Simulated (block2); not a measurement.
# CH2NO (SMILES [NH]C=O) at DMRG/STO-6G

What is the energy change on altering one bond length of CH2NO at DMRG/STO-6G? 

The results are computed with block2 0.5.4.

6 further runs of the same task are left out: 4 that didn't finish, 2 set aside as unsound or not needed.

## (1) The molecule

CH2NO: 5 atoms, total charge 0, spin state doublet. SMILES: `[NH]C=O`. The shape is that of a GFN2-xTB optimisation.

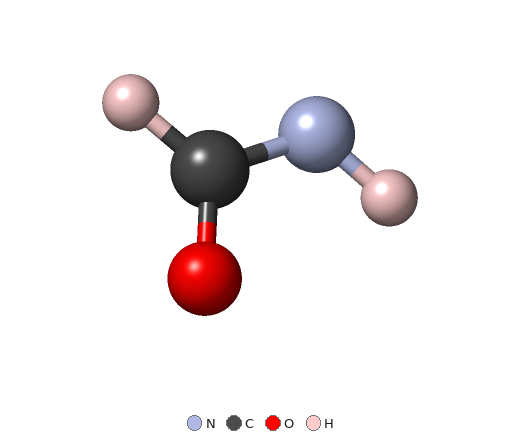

The structure, seen from a chosen angle (nitrogen light blue, carbon dark grey, oxygen red, hydrogen pink).

## (2) The energy at DMRG/STO-6G

Contents of dmrg.py:

```python
import numpy as np
from pyscf import cc, dft, gto, mcscf, mp, scf
from pyblock2._pyscf.ao2mo import integrals as itg
from pyblock2.driver.core import DMRGDriver, SymmetryTypes
from scipy.stats import linregress

geom = """
N
C 1 1.289179
O 2 1.237817 1 116.94554
H 1 1.014095 2 117.74255 3 -0.017
H 2 1.091219 3 124.25362 1 179.97852
"""
mol = gto.M(
    atom=geom,
    basis="sto-6g",
    spin=1,
    verbose=3,
)
print("nao = %d" % (mol.nao))
mf = scf.ROHF(mol)
mf.conv_tol = 1e-10
mf.max_cycle = 200
mf.kernel()
if not mf.converged:
    mf = mf.newton().run(mf.mo_coeff, mf.mo_occ)
print("E(HF) = %.10f" % (mf.e_tot))
# MP2, CCSD and CCSD(T) with the same frozen core
ref = scf.UHF(mol).run(mf.make_rdm1(), conv_tol=1e-10)
pt = mp.MP2(ref, frozen=3).run()
mycc = cc.CCSD(ref, frozen=3)
mycc.max_cycle = 150
mycc.kernel()
print(f"E(MP2) = {pt.e_tot:.10f}")
if mycc.converged:
    print("CCSD total energy = %.10f" % (mycc.e_tot))
    print("CCSD(T) total energy = %.10f" % (mycc.e_tot + mycc.ccsd_t()))
# a few density functionals on the same geometry and basis
ks = dft.UKS(mol, xc="revpbe").set(conv_tol=1e-9, verbose=3).run(mf.make_rdm1())
if ks.converged:
    print(f"E(revPBE) = {ks.e_tot:.8f}")
ks = dft.UKS(mol, xc="pbe").set(conv_tol=1e-9, verbose=3).run(mf.make_rdm1())
if ks.converged:
    print(f"E(PBE) = {ks.e_tot:.8f}")
ks = dft.UKS(mol, xc="lda,vwn5").set(conv_tol=1e-9, verbose=3).run(mf.make_rdm1())
if ks.converged:
    print(f"E(SVWN5) = {ks.e_tot:.8f}")
# rotate to MP2 natural orbitals
occ_no, mo = mcscf.addons.make_natural_orbitals(mp.MP2(mf.to_uhf(), frozen=3).run())
mf.mo_coeff = mo
ncas, n_elec, spin, ecore, h1e, g2e, orb_sym = itg.get_rhf_integrals(mf, ncore=3, ncas=14, pg_symm=False, g2e_symm=1)
driver = DMRGDriver(scratch="./tmp", symm_type=SymmetryTypes.SU2, stack_mem=1500 << 20, n_threads=1)
# orbital ordering
idx = driver.orbital_reordering(h1e, g2e, method="fiedler")
print("orbital order:", idx.tolist())
h1e = h1e[np.ix_(idx, idx)]
g2e = g2e[np.ix_(idx, idx, idx, idx)]
orb_sym = np.array(orb_sym)[idx]
driver.initialize_system(n_sites=ncas, n_elec=n_elec, spin=spin, orb_sym=orb_sym)
mpo = driver.get_qc_mpo(h1e=h1e, g2e=g2e, ecore=ecore, iprint=1)
occs = np.array([1.7] * 8 + [1.0] * 1 + [0.3] * 5)[idx]
ket = driver.get_random_mps(tag="GS", bond_dim=50, nroots=1, occs=occs)
bond_dims = [50] * 4 + [75] * 3 + [100] * 4
noises = [0.0001] * 4 + [0.0001] * 3 + [1e-05] * 4 + [0]
thrds = [1e-09] * 11
e = driver.dmrg(mpo, ket, n_sweeps=17, tol=1e-06, bond_dims=bond_dims, noises=noises, thrds=thrds, iprint=1)
ms, dws, es = driver.get_dmrg_results()
print("max discarded weight = %.3e" % (dws[-1]))
print(f"total energy = {e:.10f}")
dm1 = driver.get_1pdm(ket)
print("natural occupations =", np.round(np.linalg.eigvalsh(dm1)[::-1], 5).tolist())
print(f"largest bipartite entropy = {max(driver.get_bipartite_entanglement(ket)):.4f}")
csf, coef = driver.get_csf_coefficients(ket, cutoff=0.05, iprint=1)
print("leading coefficient squared = %.4f" % (np.max(np.abs(coef)) ** 2))
# extrapolation to zero discarded weight
ket = driver.adjust_mps(ket, dot=2)[0]
back = [90, 75, 60, 45]
driver.dmrg(mpo, ket, n_sweeps=4 * len(back), tol=0, bond_dims=[m for m in back for _ in range(4)], noises=[0] * (4 * len(back)), thrds=[1e-9] * (4 * len(back)), iprint=1)
ms, dws, es = driver.get_dmrg_results()
ms, dws, es = ms[3::4], dws[3::4], np.array(es)[3::4, 0]
fit = linregress(dws, es)
print("bond dimensions =", np.round(ms, 1).tolist())
print("discarded weights =", np.round(dws, 12).tolist())
print("energies at each M =", np.round(es, 9).tolist())
print("E(DW -> 0) = %.8f" % (fit.intercept))
print("error estimate = %.3e" % (abs(fit.intercept - es.min()) / 5))
```

The run is started by

```console
$ python dmrg.py
```

Standard output:

```text
nao = 17
converged SCF energy = -167.599511729503
E(HF) = -167.5995117295
converged SCF energy = -167.606679744648  <S^2> = 0.77340616  2S+1 = 2.0232708
E(UMP2) = -167.789863127536  E_corr = -0.183183382888404
E(SCS-UMP2) = -167.784076899921  E_corr = -0.177397155273615
E(UCCSD) = -167.8196736964166  E_corr = -0.2129939517687108
E(MP2) = -167.7898631275
CCSD total energy = -167.8196736964
UCCSD(T) correction = -0.0132022349919835
CCSD(T) total energy = -167.8328759314
SCF not converged.
SCF energy = -168.528244172009 after 50 cycles  <S^2> = 0.75200348  2S+1 = 2.0020025
converged SCF energy = -168.370408422654  <S^2> = 0.75190123  2S+1 = 2.0019003
E(PBE) = -168.37040842
converged SCF energy = -167.18661134298  <S^2> = 0.75166172  2S+1 = 2.001661
E(SVWN5) = -167.18661134
E(UMP2) = -167.790191791137  E_corr = -0.190680061634521
E(SCS-UMP2) = -167.784838492838  E_corr = -0.185326763335601
orbital order: [13, 12, 3, 2, 11, 1, 5, 10, 8, 6, 0, 9, 4, 7]
integral symmetrize error =  0.0
integral cutoff error =  0.0
mpo terms =      22131

[... 62 lines left out ...]
max discarded weight = 5.325e-05
total energy = -167.8352851474
[... 4 lines left out ...]
Sum of weights of included CSF =    0.925038176294311
[... 38 lines left out ...]
Sweep =    8 | Direction =  forward | Bond dimension =   60 | Noise =  0.00e+00 | Dav threshold =  1.00e-09
Time elapsed =     12.702 | E =    -167.8345059084 | DE = 2.00e-04 | DW = 1.92195e-04

Sweep =    9 | Direction = backward | Bond dimension =   60 | Noise =  0.00e+00 | Dav threshold =  1.00e-09
Time elapsed =     13.411 | E =    -167.8340412604 | DE = 4.65e-04 | DW = 1.62823e-04

Sweep =   10 | Direction =  forward | Bond dimension =   60 | Noise =  0.00e+00 | Dav threshold =  1.00e-09
Time elapsed =     14.341 | E =    -167.8340664807 | DE = -2.52e-05 | DW = 1.56221e-04

Sweep =   11 | Direction = backward | Bond dimension =   60 | Noise =  0.00e+00 | Dav threshold =  1.00e-09
Time elapsed =     15.126 | E =    -167.8340665150 | DE = -3.43e-08 | DW = 1.56073e-04

Sweep =   12 | Direction =  forward | Bond dimension =   45 | Noise =  0.00e+00 | Dav threshold =  1.00e-09
Time elapsed =     15.967 | E =    -167.8336754500 | DE = 3.91e-04 | DW = 3.45418e-04

Sweep =   13 | Direction = backward | Bond dimension =   45 | Noise =  0.00e+00 | Dav threshold =  1.00e-09
Time elapsed =     16.615 | E =    -167.8325110394 | DE = 1.16e-03 | DW = 2.99024e-04

Sweep =   14 | Direction =  forward | Bond dimension =   45 | Noise =  0.00e+00 | Dav threshold =  1.00e-09
Time elapsed =     17.368 | E =    -167.8325257863 | DE = -1.47e-05 | DW = 2.90283e-04

Sweep =   15 | Direction = backward | Bond dimension =   45 | Noise =  0.00e+00 | Dav threshold =  1.00e-09
Time elapsed =     18.167 | E =    -167.8325259365 | DE = -1.50e-07 | DW = 2.90131e-04

bond dimensions = [90, 75, 60, 45]
discarded weights = [6.5724578e-05, 9.725571e-05, 0.000156073038, 0.000290130569]
energies at each M = [-167.835105247, -167.834706143, -167.834066515, -167.832525937]
E(DW -> 0) = -167.83584104
error estimate = 1.472e-04
```

Run time: 47 s. Hardware: 1 thread of Intel Xeon 6975P-C (Granite Rapids), shared host; peak memory 0.34 GiB.

## (3) The distorted shape: a single-point energy at DMRG/STO-6G

Contents of block2_dmrg.py:

```python
import numpy as np
from pyscf import cc, dft, gto, mcscf, mp, scf
from pyblock2._pyscf.ao2mo import integrals as itg
from pyblock2.driver.core import DMRGDriver, SymmetryTypes

geom = """
N     -0.793405     0.418719    -0.388119
C      0.277015    -0.055331     0.151751
O      0.467445    -1.273641     0.043821
H     -1.409155    -0.230851    -0.864879
H      1.053160     0.730900     0.746910
"""
mol = gto.M(
    atom=geom,
    basis="sto-6g",
    spin=1,
    verbose=3,
    max_memory=2000,
)
print("basis functions               : %d" % (mol.nao))
mf = scf.ROHF(mol)
mf.conv_tol = 1e-10
mf.max_cycle = 200
mf.kernel()
if not mf.converged:
    mf = mf.newton().run(mf.mo_coeff, mf.mo_occ)
print(f"SCF energy                    : {mf.e_tot:.10f}")
# single-reference ladder for comparison
ref = scf.UHF(mol).run(mf.make_rdm1(), conv_tol=1e-10)
pt = mp.MP2(ref, frozen=3).run()
mycc = cc.CCSD(ref, frozen=3)
mycc.max_cycle = 150
mycc.kernel()
print("MP2 total energy              : %.10f" % (pt.e_tot))
if mycc.converged:
    print("CCSD total energy             : %.10f" % (mycc.e_tot))
    print("E(CCSD(T))                    : %.10f" % (mycc.e_tot + mycc.ccsd_t()))
# a few density functionals on the same geometry and basis
ks = dft.UKS(mol, xc="revpbe").set(conv_tol=1e-9, verbose=3).run(mf.make_rdm1())
if ks.converged:
    print("E(revPBE)                     : %.8f" % (ks.e_tot))
ks = dft.UKS(mol, xc="pbe").set(conv_tol=1e-9, verbose=3).run(mf.make_rdm1())
if ks.converged:
    print("E(PBE)                        : %.8f" % (ks.e_tot))
ks = dft.UKS(mol, xc="lda,vwn5").set(conv_tol=1e-9, verbose=3).run(mf.make_rdm1())
if ks.converged:
    print("E(SVWN5)                      : %.8f" % (ks.e_tot))
# rotate to MP2 natural orbitals
occ_no, mo = mcscf.addons.make_natural_orbitals(mp.MP2(mf.to_uhf(), frozen=3).run())
mf.mo_coeff = mo
ncas, n_elec, spin, ecore, h1e, g2e, orb_sym = itg.get_rhf_integrals(mf, ncore=3, ncas=14, pg_symm=False, g2e_symm=1)
drv = DMRGDriver(scratch="./tmp", symm_type=SymmetryTypes.SU2, stack_mem=1500 << 20, n_threads=1)
# order the orbitals along the chain
idx = drv.orbital_reordering(h1e, g2e, method="fiedler")
print("orbital order:", idx.tolist())
h1e = h1e[np.ix_(idx, idx)]
g2e = g2e[np.ix_(idx, idx, idx, idx)]
orb_sym = np.array(orb_sym)[idx]
drv.initialize_system(n_sites=ncas, n_elec=n_elec, spin=spin, orb_sym=orb_sym)
mpo = drv.get_qc_mpo(h1e=h1e, g2e=g2e, ecore=ecore, iprint=0)
occs = np.array([1.7] * 8 + [1.0] * 1 + [0.3] * 5)[idx]
mps = drv.get_random_mps(tag="GS", bond_dim=50, nroots=1, occs=occs)
bond_dims = [50] * 3 + [100] * 3
noises = [0.0001] * 3 + [1e-05] * 3 + [0]
thrds = [1e-07] * 6
e = drv.dmrg(mpo, mps, n_sweeps=12, tol=1e-06, bond_dims=bond_dims, noises=noises, thrds=thrds, iprint=1)
ms, dws, es = drv.get_dmrg_results()
print("DW                            : %.3e" % (dws[-1]))
print("total energy                  : %.10f" % (e))
dm1 = drv.get_1pdm(mps)
print("occupation numbers            :", np.round(np.linalg.eigvalsh(dm1)[::-1], 5).tolist())
print(f"largest bipartite entropy     : {max(drv.get_bipartite_entanglement(mps)):.4f}")
```

The run is started by

```console
$ python block2_dmrg.py
```

Standard output:

```text
basis functions               : 17
converged SCF energy = -167.58486570758
SCF energy                    : -167.5848657076
converged SCF energy = -167.592391920716  <S^2> = 0.77403524  2S+1 = 2.0238925
E(UMP2) = -167.778730117063  E_corr = -0.186338196347481
E(SCS-UMP2) = -167.77347984156  E_corr = -0.181087920844306
E(UCCSD) = -167.8102821644165  E_corr = -0.2178902437007509
MP2 total energy              : -167.7787301171
CCSD total energy             : -167.8102821644
UCCSD(T) correction = -0.0134658308547671
E(CCSD(T))                    : -167.8237479953
converged SCF energy = -168.520426589092  <S^2> = 0.75217625  2S+1 = 2.0021751
E(revPBE)                     : -168.52042659
converged SCF energy = -168.362118287382  <S^2> = 0.75206692  2S+1 = 2.0020659
E(PBE)                        : -168.36211829
converged SCF energy = -167.177308657848  <S^2> = 0.75179883  2S+1 = 2.001798
E(SVWN5)                      : -167.17730866
E(UMP2) = -167.778852498423  E_corr = -0.193986790843557
E(SCS-UMP2) = -167.774055597056  E_corr = -0.189189889476393
orbital order: [13, 3, 12, 11, 2, 1, 5, 10, 8, 6, 0, 9, 4, 7]

Sweep =    0 | Direction =  forward | Bond dimension =   50 | Noise =  1.00e-04 | Dav threshold =  1.00e-07
Time elapsed =      0.942 | E =    -167.8059616731 | DW = 5.38847e-05

Sweep =    1 | Direction = backward | Bond dimension =   50 | Noise =  1.00e-04 | Dav threshold =  1.00e-07
Time elapsed =      1.611 | E =    -167.8207851533 | DE = -1.48e-02 | DW = 1.93927e-04

Sweep =    2 | Direction =  forward | Bond dimension =   50 | Noise =  1.00e-04 | Dav threshold =  1.00e-07
Time elapsed =      2.296 | E =    -167.8217176640 | DE = -9.33e-04 | DW = 2.65869e-04

Sweep =    3 | Direction = backward | Bond dimension =  100 | Noise =  1.00e-05 | Dav threshold =  1.00e-07
Time elapsed =      3.475 | E =    -167.8244815909 | DE = -2.76e-03 | DW = 2.31757e-05

Sweep =    4 | Direction =  forward | Bond dimension =  100 | Noise =  1.00e-05 | Dav threshold =  1.00e-07
Time elapsed =      5.431 | E =    -167.8252188388 | DE = -7.37e-04 | DW = 6.77393e-05

Sweep =    5 | Direction = backward | Bond dimension =  100 | Noise =  1.00e-05 | Dav threshold =  1.00e-07
Time elapsed =      6.957 | E =    -167.8255129684 | DE = -2.94e-04 | DW = 7.94583e-05

Sweep =    6 | Direction =  forward | Bond dimension =  100 | Noise =  0.00e+00 | Dav threshold =  1.00e-07
Time elapsed =      8.639 | E =    -167.8255350412 | DE = -2.21e-05 | DW = 7.86308e-05

Sweep =    7 | Direction = backward | Bond dimension =  100 | Noise =  0.00e+00 | Dav threshold =  1.00e-07
Time elapsed =     10.139 | E =    -167.8255731021 | DE = -3.81e-05 | DW = 8.15520e-05

Sweep =    8 | Direction =  forward | Bond dimension =  100 | Noise =  0.00e+00 | Dav threshold =  1.00e-07
Time elapsed =     11.648 | E =    -167.8255740108 | DE = -9.09e-07 | DW = 8.14551e-05

DW                            : 8.146e-05
total energy                  : -167.8255740108
occupation numbers            : [1.99807, 1.98892, 1.97997, 1.97451, 1.96331, 1.96232, 1.91054, 1.89296, 1.07154, 0.14523, 0.0408, 0.02726, 0.02394, 0.02061]
largest bipartite entropy     : 0.6641
```

Wall time 19 s (1 thread of Intel Xeon 6975P-C (Granite Rapids), shared host); peak memory 0.34 GiB.

## (4) Summary of results

Level: DMRG/STO-6G, 3 core orbitals frozen.

| quantity | value |
| --- | --- |
| run 1, DMRG/STO-6G: total energy | -167.83529 Eh |
| distorted shape: total energy | -167.82557 Eh |
| energy change with the C2–H5 bond stretched from 1.091 to 1.255 Å | 0.264 eV |

**Reading.** With the C2–H5 bond stretched from 1.091 to 1.255 Å the energy rises by 0.26 eV (25.5 kJ/mol). The first shape isn't relaxed at this level, so the change isn't measured from a minimum. The minimal basis adds a large error of its own.
